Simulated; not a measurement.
Run report: ZrNi, geometry relaxation (part 1 of 2)

System: ZrNi (Cmcm, 4 atoms in the cell).
Method: DFT LDA, scalar-relativistic, plane waves, PAW, spin-polarised.

Figures and captions count atoms from 1; the log counts them from 0 in places.

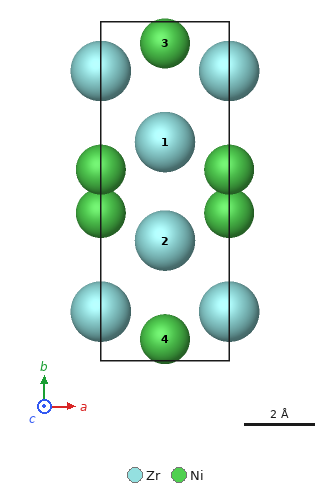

The structure as given in the input (spheres-only view of the cell 2 times as large as that of the calculation, set on its symmetry axes, along the c axis; atoms are numbered from 1 in the order of the input).

The input
```yaml
crystal:
  lattice:
    - [1.8559802517, -4.9044941846, 0.0]
    - [1.8559802517, 4.9044941846, 0.0]
    - [0.0, 0.0, 3.6576184585]
  atoms:
    - { symbol: Zr, position: [0.85475, 0.14525, 0.25] }
    - { symbol: Zr, position: [0.14525, 0.85475, 0.75] }
    - { symbol: Ni, position: [0.564, 0.436, 0.25], spin: 0.05 }
    - { symbol: Ni, position: [0.436, 0.564, 0.75], spin: 0.05 }
basis:
  ecutwfc: 420
  ecutrho_ratio: 4
kpoints:
  mp_grid: { grid: [10, 10, 10] }
hamiltonian:
  xc: lda
scf:
  occupations: { method: gaussian, width: 0.05 }
  lower_state_search: "off"
output:
  forces: true
  stress: true
  eigenvalues: true
  populations: true
magnetization:
  spin_polarized: true
relax:
  f_tol: 0.02
  max_steps: 40
  cell: { stress_tol: 0.2, fix: [volume] }
checkpoint:
  read: start.run
  write: ck
  compress: false
  write_wavefunctions: false
  write_every: 100000
```

Run on 4 threads of Arm Neoverse V2, 24 GiB of memory available, shared host.

Command:
```bash
dft run input.yaml --threads 4 --pin off --max-ram 9216MiB --backend cpu --events-out ev --progress --plain --runs-dir out
```

Output
```
Warning: checkpoint.read: spin seed differs: saved d8586b8a8825…, current bdc9b799d51d…; the loaded state replaces the seed-built initial guess (but the starting_ns of a DFT+U solve that opens without the state's occupation matrices), so the run may converge into the producing seed's basin, or, where the symmetry group that follows from this deck's starting moments and starting_ns does not hold the saved magnetisation, lose that magnetisation at its first build. Where atoms have moved since the state was saved, this difference can also decide whether moments are moved with them. A self-consistent run of this deck without the state starts from its starting moments and, under a DFT+U term, its starting_ns
Engine: dft, aarch64-unknown-linux-gnu
Pseudopotentials: kind: paw
Pseudopotential: Zr, paw, valence charge 12, recommended cutoff 420 eV (normal), Zr.paw
Pseudopotential: Ni, paw, valence charge 18, recommended cutoff 420 eV (normal), Ni.paw
Functional definition: SPW92
  exchange = slater_x
  correlation = pw_c
Crystal: 4 atoms, lattice volume = 66.588 Å³
Basis set: ecut = 420 eV, 1323 PW (Γ)
Bands: 37, of which v1, the nominal top of the filled ones, is band 30 counted from 1 (29 counted from 0)
Symmetry: 8 space group operations
Space group: Cmcm (ITA 63), of the structure as read, at distance tolerance 4.1e-5 Å
Magnetic group: BNS 63.457 (UNI 555), of the structure as read, at distance tolerance 4.1e-5 Å
k-points: 186 of 1000
Non-local potential: Zr, projectors of the file, l = 0: 3, l = 1: 2, l = 2: 2, l = 3: 2
Non-local potential: Ni, projectors of the file, l = 0: 3, l = 1: 2, l = 2: 3, l = 3: 1
PAW form: soft (Blöchl's): semilocal exchange-correlation on the pseudo side does not see the compensation charge
PAW frozen core: Zr, regenerated for the run's functional, and the local potential with it (the file was generated under x = pbe(κ = 0.804, μ = 0.2195149727645171), c = pbe(β = 0.06672455060314922))
PAW frozen core: Ni, regenerated for the run's functional, and the local potential with it (the file was generated under x = pbe(κ = 0.804, μ = 0.2195149727645171), c = pbe(β = 0.06672455060314922))
PAW one-centre angular grid: Zr, 590 points (default); XC on 64 Gauss nodes
PAW one-centre angular grid: Ni, 590 points (default); XC on 64 Gauss nodes
Initial density: read from a saved state, or passed on in memory by an earlier SCF of this step, an earlier step, the calling program or the single point that the run made first
Stability of the state it starts from, as read at its close in the collinear treatment: not read negative (Ritz values of 1 − χ₀K, real part plus size of imaginary part, from 0.54 to 0.89, by its mixing steps under the symmetry group of the SCF that read it); its run was given moments
Starting moments: Σ|m| = 0.1 μB on 2 of 4 sites; this step starts from the density that it was given
Initial wavefunctions: pseudopotential atomic-orbital guess
Functional: x = slater, c = lda
iter 1 solved again at ethr=9.00e-8 eV; its pass at ethr=3.10e-3 eV (dr2=5.40e-5 eV) is discarded
SCF iter   1: F=—  HF=-19703.090509 eV  |F-HF|=—  |Δ(HF+E_count)|=         —  Δρ=1.32e-6 (↑1.31e-6 ↓1.32e-6)  dr2=4.64e-9  dr2_m=1.59e-11  M=0.000 μB ∫|m|=0.000 μB  β_m=0.30  ethr=9.00e-8  ⟨swp⟩=3.0  Hψ=84299  notcnv=0
eigensolver tolerance schedule: the retry pair's looser diagonalisation over-reported the residual by 11647.13 of it (diagonalisation noise at 0.51 of the residual, at the tolerance the schedule requests for it); recorded, not acted on — ethr = c·dr2/N_el stays at c = 1.0e-1
preconditioner: auto → Kerker (q_TF=auto, 2.681 Å⁻¹)  [metal: Δε(μ)=0.008 eV  Ē_g=11.670 eV  σ=0.050 eV  W_gap=0.09  n_scr=26 (ndim 8)  ℏωp=28.8 eV  f_vac=0.000  D(μ)=5.69/eV (n_scr^D=68)]
spin=Collinear: Kerker preconditioning applied to the charge; magnetization (m = ρ↑ − ρ↓) channel mixes plain (no charge-response kernel on spin).
SCF iter   2: F=-19703.090509 eV  HF=-19703.090509 eV  |F-HF|=1.93e-9  |Δ(HF+E_count)|=   9.30e-9  Δρ=1.04e-6 (↑1.03e-6 ↓1.04e-6)  dr2=1.78e-9  dr2_m=1.20e-11  M=0.000 μB ∫|m|=0.000 μB  ethr=7.73e-12  ⟨swp⟩=6.0  Hψ=56299  notcnv=0
WARN: the starting moments were not kept: the SCF closed with an absolute magnetisation of 1.9e-5 μB, where they sum to 0.1 μB in size (2 sites). That is at most 0.1 of that sum. Measured as dr2_m measures the in/out step, that magnetisation stands 1.9e-11 eV from none, at or under the dr2_threshold of 1.0e-7 eV: it is no larger than a step whose dr2_m would equal this threshold. The system may hold no moment; this SCF shows only that its start led to no more than that. This SCF took its magnetisation from a saved state (the deck's checkpoint.read, a session's seed or a resume), or from the single point or search that the run made first, and not from the starting moments. Where the run's atoms have moved since that state, how it is taken is a key of its own (checkpoint.density_extrapolation: follow_atoms, where typed, takes the whole of its magnetisation to them with its atoms, but for some exceptions; the density_extrapolation keyword of a session's seed is the same key). To be rid of a resumed run's state, run its deck in a fresh run directory. To be rid of the state of a single point that the run made first, give starting moments in the input or, where a deck that gives them still makes one, type scf.lower_state_search: off. To try another start, run it without that state.
SCF 1 converged in 2 iterations: F = -19703.090509 eV  dr2 = 1.78e-9
  greatest PAW one-centre occupation: 1.001 electrons in one spin orbital (limit 2), on the Ni atom at site 3 (counted from 0), in its partial waves of l = 1
relax step   1: F+E_penalty+E_count = -19703.09050876 eV  Δ(F+E_penalty+E_count) = +0.000e0 eV  max|allowed force component| = 1.337e0 eV/Å  Δτ_max = 0.0000 Å  P = -5.413 GPa  Ω = 66.588 Å³  fix = [volume]  reactions: volume -5.413 GPa  (2 SCF iters, dr2 threshold 1.00e-7 eV, accepted)
Basis set: ecut = 420 eV, 1335 PW (Γ)
Initial density: handed on by an earlier stage of this run
Initial wavefunctions: those handed on with the density
iter 1 solved again at ethr=1.19e-5 eV; its pass at ethr=3.10e-3 eV (dr2=7.16e-3 eV) is discarded
SCF iter   1: F=—  HF=-19703.240897 eV  |F-HF|=—  |Δ(HF+E_count)|=         —  Δρ=2.10e-3 (↑1.95e-3 ↓2.10e-3)  dr2=7.30e-3  dr2_m=1.20e-4  M=-0.000 μB ∫|m|=0.001 μB  β_m=0.30  ethr=1.19e-5  ⟨swp⟩=2.0  Hψ=74645  notcnv=0
preconditioner: auto → Kerker (q_TF=auto, 2.681 Å⁻¹)  [metal: Δε(μ)=0.004 eV  Ē_g=11.665 eV  σ=0.050 eV  W_gap=0.04  n_scr=26 (ndim 8)  ℏωp=28.8 eV  f_vac=0.000  D(μ)=4.94/eV (n_scr^D=50)]
spin=Collinear: Kerker preconditioning applied to the charge; magnetization (m = ρ↑ − ρ↓) channel mixes plain (no charge-response kernel on spin).
SCF iter   2: F=—  HF=-19703.240057 eV  |F-HF|=—  |Δ(HF+E_count)|=   8.40e-4  Δρ=1.59e-3 (↑1.50e-3 ↓1.59e-3)  dr2=4.42e-3  dr2_m=5.88e-5  M=-0.000 μB ∫|m|=0.001 μB  β_m=0.65  ethr=1.19e-5  ⟨swp⟩=1.0  Hψ=13764  notcnv=0
SCF iter   3: F=—  HF=-19703.240872 eV  |F-HF|=—  |Δ(HF+E_count)|=   8.15e-4  Δρ=3.50e-3 (↑3.49e-3 ↓3.50e-3)  dr2=2.57e-2  dr2_m=1.21e-6  M=-0.000 μB ∫|m|=0.000 μB  β_m=0.32  ethr=7.37e-6  ⟨swp⟩=2.0  Hψ=21334  notcnv=0  recentre
SCF iter   4: F=—  HF=-19703.238914 eV  |F-HF|=—  |Δ(HF+E_count)|=   1.96e-3  Δρ=4.43e-4 (↑4.36e-4 ↓4.43e-4)  dr2=5.19e-4  dr2_m=9.66e-7  M=-0.000 μB ∫|m|=0.000 μB  β_m=0.59  ethr=7.37e-6  ⟨swp⟩=2.0  Hψ=20635  notcnv=0
SCF iter   5: F=—  HF=-19703.238784 eV  |F-HF|=—  |Δ(HF+E_count)|=   1.30e-4  Δρ=5.49e-5 (↑5.16e-5 ↓5.49e-5)  dr2=7.39e-6  dr2_m=2.87e-8  M=-0.000 μB ∫|m|=0.000 μB  β_m=0.73  ethr=8.65e-7  ⟨swp⟩=2.0  Hψ=18605  notcnv=0
SCF iter   6: F=—  HF=-19703.238782 eV  |F-HF|=—  |Δ(HF+E_count)|=   2.05e-6  Δρ=1.13e-4 (↑1.13e-4 ↓1.13e-4)  dr2=2.90e-5  dr2_m=7.10e-10  M=-0.000 μB ∫|m|=0.000 μB  β_m=0.73  ethr=1.23e-8  ⟨swp⟩=2.0  Hψ=22910  notcnv=0
SCF iter   7: F=-19703.238780 eV  HF=-19703.238780 eV  |F-HF|=2.71e-9  |Δ(HF+E_count)|=   1.92e-6  Δρ=4.63e-6 (↑4.25e-6 ↓4.63e-6)  dr2=3.86e-8  dr2_m=1.88e-10  M=-0.000 μB ∫|m|=0.000 μB  ethr=6.67e-10  ⟨swp⟩=4.3  Hψ=55501  notcnv=0
the starting moments were not kept: the SCF closed with an absolute magnetisation of 1.5e-6 μB, where they sum to 0.1 μB in size (2 sites). That is at most 0.1 of that sum. Measured as dr2_m measures the in/out step, that magnetisation stands 4.3e-13 eV from none, at or under the dr2_threshold of 4.0e-7 eV: it is no larger than a step whose dr2_m would equal this threshold.
SCF 2 converged in 7 iterations: F = -19703.238780 eV  dr2 = 3.86e-8
relax step   2: F+E_penalty+E_count = -19703.23878013 eV  Δ(F+E_penalty+E_count) = -1.483e-1 eV  max|allowed force component| = 9.892e-1 eV/Å  Δτ_max = 0.0390 Å  P = -6.282 GPa  Ω = 66.588 Å³  energy of the carried Pulay correction = +8.585e-18 eV  fix = [volume]  reactions: volume -6.282 GPa  (7 SCF iters, dr2 threshold 4.00e-7 eV, accepted)
[... from here on the SCF iterations and repeated set-up lines of each step are left out, up to the last step ...]
SCF 3 converged in 8 iterations: F = -19703.416521 eV  dr2 = 4.42e-8
relax step   3: F+E_penalty+E_count = -19703.41652078 eV  Δ(F+E_penalty+E_count) = -1.777e-1 eV  max|allowed force component| = 3.104e-1 eV/Å  Δτ_max = 0.0912 Å  P = -7.243 GPa  Ω = 66.588 Å³  fix = [volume]  reactions: volume -7.243 GPa  (8 SCF iters, dr2 threshold 4.00e-7 eV, accepted)
SCF 4 converged in 9 iterations: F = -19703.354322 eV  dr2 = 3.57e-7
relax step   4: F+E_penalty+E_count = -19703.35432215 eV  Δ(F+E_penalty+E_count) = +6.220e-2 eV  max|allowed force component| = 9.495e-1 eV/Å  Δτ_max = 0.1160 Å  P = -7.641 GPa  Ω = 66.588 Å³  energy of the carried Pulay correction = +1.717e-17 eV  fix = [volume]  (9 SCF iters, dr2 threshold 4.00e-7 eV, rejected (line search))
SCF 5 converged in 14 iterations: F = -19703.442741 eV  dr2 = 2.75e-13
relax step   5: F+E_penalty+E_count = -19703.44274115 eV  Δ(F+E_penalty+E_count) = -2.622e-2 eV  max|allowed force component| = 4.449e-2 eV/Å  Δτ_max = 0.0290 Å  P = -7.653 GPa  Ω = 66.588 Å³  energy of the carried Pulay correction = -1.717e-17 eV  fix = [volume]  reactions: volume -7.653 GPa  (14 SCF iters, accepted)
SCF 6 converged in 8 iterations: F = -19703.472495 eV  dr2 = 6.45e-8
relax step   6: F+E_penalty+E_count = -19703.47249507 eV  Δ(F+E_penalty+E_count) = -2.975e-2 eV  max|allowed force component| = 5.660e-2 eV/Å  Δτ_max = 0.0057 Å  P = -7.759 GPa  Ω = 66.588 Å³  energy of the carried Pulay correction = +8.585e-18 eV  fix = [volume]  reactions: volume -7.759 GPa  (8 SCF iters, dr2 threshold 4.00e-7 eV, accepted)
SCF 7 converged in 8 iterations: F = -19703.502703 eV  dr2 = 3.49e-9
relax step   7: F+E_penalty+E_count = -19703.50270268 eV  Δ(F+E_penalty+E_count) = -3.021e-2 eV  max|allowed force component| = 1.115e-1 eV/Å  Δτ_max = 0.0091 Å  P = -8.039 GPa  Ω = 66.588 Å³  fix = [volume]  reactions: volume -8.039 GPa  (8 SCF iters, dr2 threshold 4.00e-7 eV, accepted)
SCF 8 converged in 8 iterations: F = -19703.529651 eV  dr2 = 3.06e-8
relax step   8: F+E_penalty+E_count = -19703.52965071 eV  Δ(F+E_penalty+E_count) = -2.695e-2 eV  max|allowed force component| = 1.786e-1 eV/Å  Δτ_max = 0.0461 Å  P = -8.147 GPa  Ω = 66.588 Å³  energy of the carried Pulay correction = +8.585e-18 eV  fix = [volume]  reactions: volume -8.147 GPa  (8 SCF iters, dr2 threshold 4.00e-7 eV, accepted)
SCF 9 converged in 11 iterations: F = -19703.528458 eV  dr2 = 1.61e-9
relax step   9: F+E_penalty+E_count = -19703.52845756 eV  Δ(F+E_penalty+E_count) = +1.193e-3 eV  max|allowed force component| = 3.030e-1 eV/Å  Δτ_max = 0.0479 Å  P = -8.328 GPa  Ω = 66.588 Å³  energy of the carried Pulay correction = -1.288e-17 eV  fix = [volume]  (11 SCF iters, dr2 threshold 4.00e-7 eV, rejected (line search))
SCF 10 converged in 11 iterations: F = -19703.548085 eV  dr2 = 2.25e-10
relax step  10: F+E_penalty+E_count = -19703.54808501 eV  Δ(F+E_penalty+E_count) = -1.843e-2 eV  max|allowed force component| = 1.405e-1 eV/Å  Δτ_max = 0.0207 Å  P = -8.553 GPa  Ω = 66.588 Å³  energy of the carried Pulay correction = +8.585e-18 eV  fix = [volume]  reactions: volume -8.553 GPa  (11 SCF iters, accepted)
SCF 11 converged in 7 iterations: F = -19703.553180 eV  dr2 = 1.56e-7
relax step  11: F+E_penalty+E_count = -19703.55318042 eV  Δ(F+E_penalty+E_count) = -5.095e-3 eV  max|allowed force component| = 4.378e-3 eV/Å  Δτ_max = 0.0150 Å  P = -8.424 GPa  Ω = 66.588 Å³  energy of the carried Pulay correction = -1.288e-17 eV  fix = [volume]  reactions: volume -8.424 GPa  (7 SCF iters, dr2 threshold 4.00e-7 eV, accepted)
SCF 12 converged in 7 iterations: F = -19703.559093 eV  dr2 = 2.34e-10
relax step  12: F+E_penalty+E_count = -19703.55909283 eV  Δ(F+E_penalty+E_count) = -5.912e-3 eV  max|allowed force component| = 2.641e-3 eV/Å  Δτ_max = 0.0000 Å  P = -8.236 GPa  Ω = 66.588 Å³  fix = [volume]  reactions: volume -8.236 GPa  stress off target by 3.80e-1 GPa on what of the cell is left free  SCF on the basis re-selected at this cell (its energy is not comparable with the rows above)  (7 SCF iters)
SCF 13 converged in 6 iterations: F = -19703.558859 eV  dr2 = 4.10e-8
relax step  13: F+E_penalty+E_count = -19703.55885894 eV  Δ(F+E_penalty+E_count) = +2.339e-4 eV  max|allowed force component| = 3.946e-2 eV/Å  Δτ_max = 0.0049 Å  P = -8.334 GPa  Ω = 66.588 Å³  energy of the carried Pulay correction = -2.149e-5 eV  fix = [volume]  (6 SCF iters, dr2 threshold 3.62e-7 eV, rejected (line search))
SCF 14 converged in 9 iterations: F = -19703.559484 eV  dr2 = 6.23e-10
relax step  14: F+E_penalty+E_count = -19703.55948416 eV  Δ(F+E_penalty+E_count) = -3.913e-4 eV  max|allowed force component| = 2.777e-2 eV/Å  Δτ_max = 0.0050 Å  P = -8.218 GPa  Ω = 66.588 Å³  energy of the carried Pulay correction = -7.553e-6 eV  fix = [volume]  reactions: volume -8.218 GPa  (9 SCF iters, accepted)
SCF 15 converged in 6 iterations: F = -19703.559653 eV  dr2 = 4.40e-8
relax step  15: F+E_penalty+E_count = -19703.55965337 eV  Δ(F+E_penalty+E_count) = -1.692e-4 eV  max|allowed force component| = 1.957e-3 eV/Å  Δτ_max = 0.0042 Å  P = -8.274 GPa  Ω = 66.588 Å³  energy of the carried Pulay correction = -9.036e-6 eV  fix = [volume]  reactions: volume -8.274 GPa  (6 SCF iters, dr2 threshold 4.82e-8 eV, accepted)
iter 1 solved again at ethr=5.56e-8 eV; its pass at ethr=3.10e-3 eV (dr2=3.34e-5 eV) is discarded
SCF iter   1: F=—  HF=-19703.559657 eV  |F-HF|=—  |Δ(HF+E_count)|=         —  Δρ=8.45e-5 (↑8.45e-5 ↓8.45e-5)  dr2=4.45e-7  dr2_m=2.98e-11  M=0.000 μB ∫|m|=0.000 μB  β_m=0.30  ethr=5.56e-8  ⟨swp⟩=3.0  Hψ=83882  notcnv=0
preconditioner: auto → Kerker (q_TF=auto, 2.681 Å⁻¹)  [metal: Δε(μ)=0.020 eV  Ē_g=11.661 eV  σ=0.050 eV  W_gap=0.22  n_scr=26 (ndim 8)  ℏωp=28.8 eV  f_vac=0.000  D(μ)=1.60/eV (n_scr^D=12)]
spin=Collinear: Kerker preconditioning applied to the charge; magnetization (m = ρ↑ − ρ↓) channel mixes plain (no charge-response kernel on spin).
SCF iter   2: F=—  HF=-19703.559660 eV  |F-HF|=—  |Δ(HF+E_count)|=   3.41e-6  Δρ=5.98e-5 (↑5.98e-5 ↓5.98e-5)  dr2=2.77e-7  dr2_m=1.96e-11  M=0.000 μB ∫|m|=0.000 μB  β_m=0.57  ethr=7.42e-10  ⟨swp⟩=1.4  Hψ=14158  notcnv=0
SCF iter   3: F=—  HF=-19703.559664 eV  |F-HF|=—  |Δ(HF+E_count)|=   4.10e-6  Δρ=2.82e-5 (↑2.82e-5 ↓2.81e-5)  dr2=2.26e-7  dr2_m=8.65e-12  M=0.000 μB ∫|m|=0.000 μB  β_m=0.61  ethr=4.61e-10  ⟨swp⟩=2.0  Hψ=16597  notcnv=0
SCF iter   4: F=—  HF=-19703.559665 eV  |F-HF|=—  |Δ(HF+E_count)|=   9.84e-7  Δρ=8.55e-7 (↑8.43e-7 ↓8.55e-7)  dr2=1.91e-9  dr2_m=1.58e-12  M=0.000 μB ∫|m|=0.000 μB  β_m=0.80  ethr=3.77e-10  ⟨swp⟩=1.3  Hψ=13892  notcnv=0
SCF iter   5: F=—  HF=-19703.559665 eV  |F-HF|=—  |Δ(HF+E_count)|=  3.64e-12  Δρ=6.45e-7 (↑6.45e-7 ↓6.14e-7)  dr2=8.59e-10  dr2_m=1.69e-13  M=0.000 μB ∫|m|=0.000 μB  β_m=0.90  ethr=1.07e-12  ⟨swp⟩=4.0  Hψ=48676  notcnv=0
SCF iter   6: F=-19703.559665 eV  HF=-19703.559665 eV  |F-HF|=8.73e-11  |Δ(HF+E_count)|=  1.09e-10  Δρ=2.18e-7 (↑2.16e-7 ↓2.18e-7)  dr2=1.04e-10  dr2_m=7.22e-16  M=0.000 μB ∫|m|=0.000 μB  ethr=1.07e-12  ⟨swp⟩=3.0  Hψ=37566  notcnv=0
the starting moments were not kept: the SCF closed with an absolute magnetisation of 3.5e-8 μB, where they sum to 0.1 μB in size (2 sites). That is at most 0.1 of that sum. Measured as dr2_m measures the in/out step, that magnetisation stands 4.4e-16 eV from none, at or under the dr2_threshold of 6.4e-10 eV: it is no larger than a step whose dr2_m would equal this threshold.
SCF 16 converged in 6 iterations: F = -19703.559665 eV  dr2 = 1.04e-10
relax step  16: F+E_penalty+E_count = -19703.55966532 eV  Δ(F+E_penalty+E_count) = -1.195e-5 eV  max|allowed force component| = 1.921e-3 eV/Å  Δτ_max = 0.0000 Å  P = -8.274 GPa  Ω = 66.588 Å³  fix = [volume]  reactions: volume -8.274 GPa  stress off target by 5.64e-3 GPa on what of the cell is left free  SCF on the basis re-selected at this cell (its energy is not comparable with the rows above)  (6 SCF iters)
```

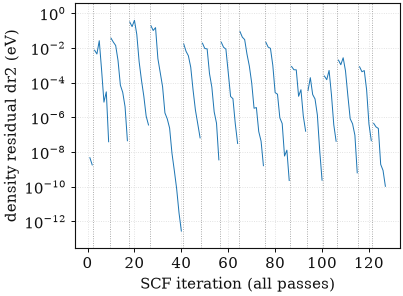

Convergence of the self-consistent field: density residual dr2 against the SCF iteration. The dotted lines part the SCF passes of the relaxation: geometry steps, rejected trials and re-solves on a re-selected basis. The 16 passes take 2 to 14 iterations each, 127 in all.

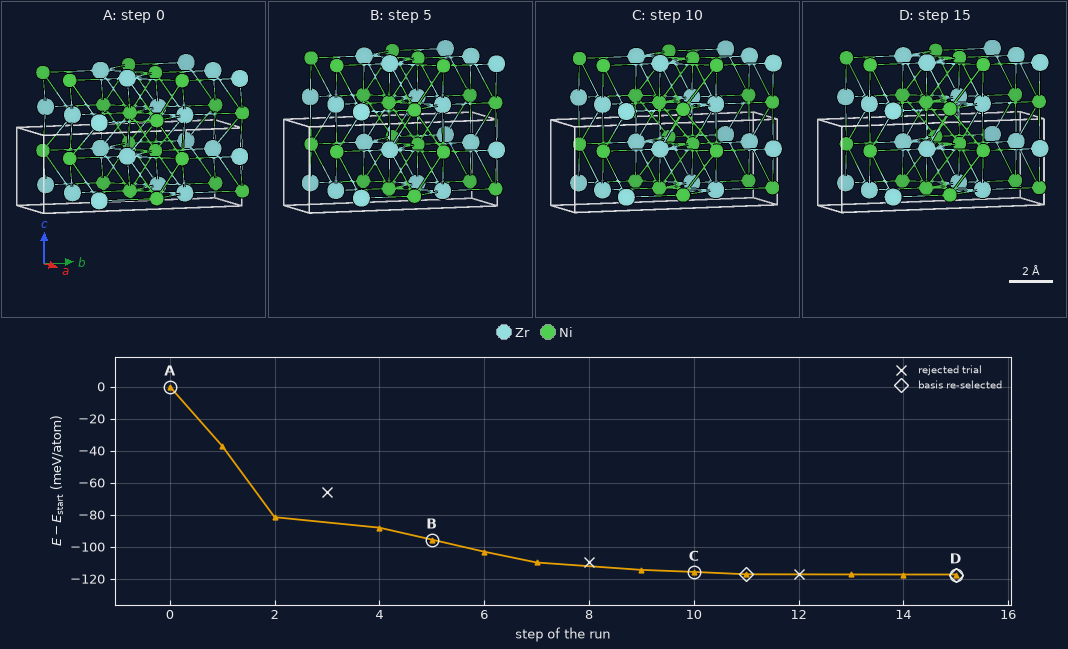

Frames of the relaxation (ball-and-stick view of the cell 2 times as large as that of the calculation, set on its symmetry axes, repeated 2 × 1 × 2, seen slightly off an axis) above the curves, on which the letters mark them (the first geometry is step 0 here and step 1 in the log).

Run time: the LDA fixed-volume relaxation behind this (4 atoms in its input) took 3.7 min of wall time on 4 threads of Arm Neoverse V2. The machine was shared with other jobs. The program was a development build.
